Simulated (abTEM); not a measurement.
# High-resolution microscope picture of MnBr₂ along [100]

MnBr₂, trigonal, space group P3̄m1 (No. 164), a = 3.899 Å and c = 7.205 Å. Simulated picture (abTEM, multislice) for a parallel beam of 200 keV electrons through 20 Å of crystal, with a spherical aberration of 10 µm and a 35 mrad aperture. Underfocus counts as positive. On the right, the intensity at the marked columns in five pictures at separate settings of the focus.

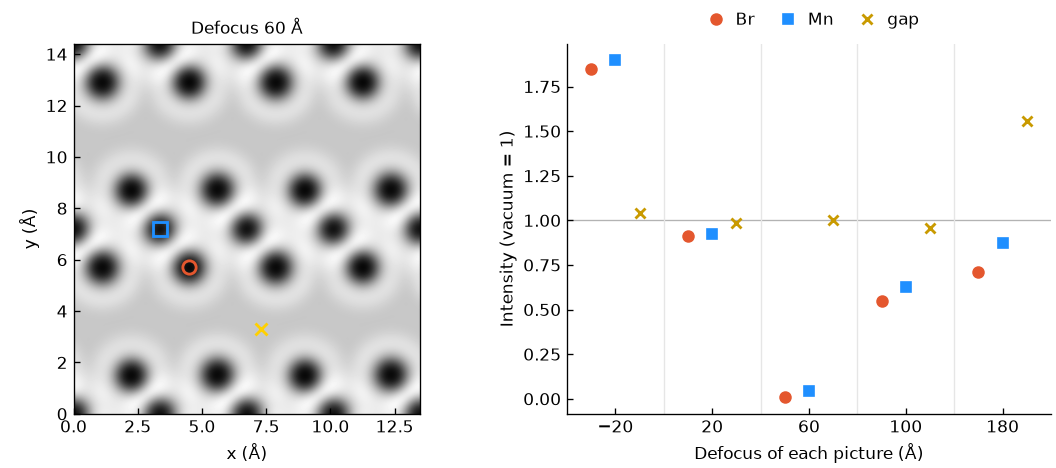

The Mn column is dark at a defocus of 60 Å (0.04 of the vacuum level) and bright at −20 Å (1.90). So a spot's brightness alone doesn't tell whether an atom sits there. In the picture shown, the darkest of these places is the Br column (0.01) and the brightest the gap (1.00). The structure is taken as given: this run doesn't tell whether it is the form that the compound takes at room conditions.

Cost of the run (abTEM, HRTEM image, MnBr2): 10 s of wall time on 1 thread of Intel Xeon at 2.80GHz (Skylake/Cascade Lake), shared host.
